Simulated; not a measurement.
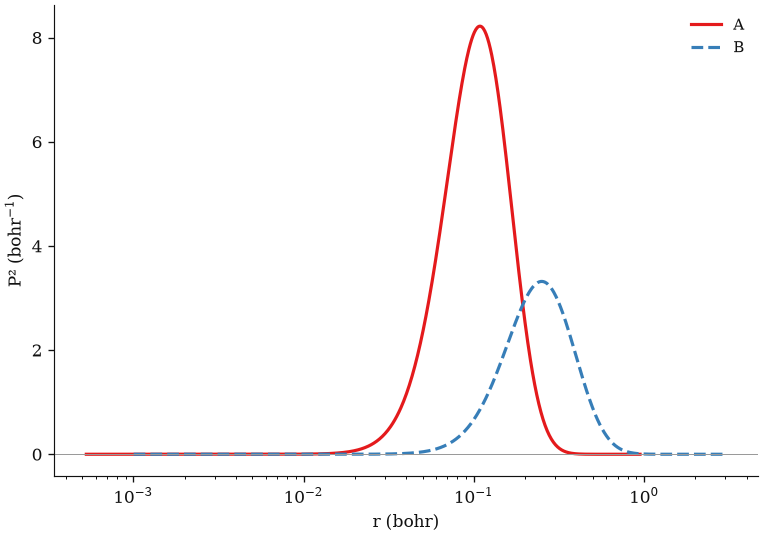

Two nuclei with the same 40 electrons, [Kr] 4d4 (high spin), were computed: Am⁵⁵⁺; Sn¹⁰⁺. Theory: scalar-relativistic Kohn-Sham, BLYP, spin-polarised, spherical densities, finite nucleus (computed with the in-house radial solver).

The plot shows P² of the 3d down orbital in both runs (large components where relativistic).

> Which curve belongs to which run?

A is Am⁵⁵⁺ (⟨r⟩ = 0.130 bohr, eigenvalue −6821 eV); B is Sn¹⁰⁺ (⟨r⟩ = 0.313 bohr, eigenvalue −666.0 eV). The larger nuclear charge pulls the orbital in.

Run times: two timed runs behind this needed 0.2 s of wall time each, on one thread (processor not recorded).
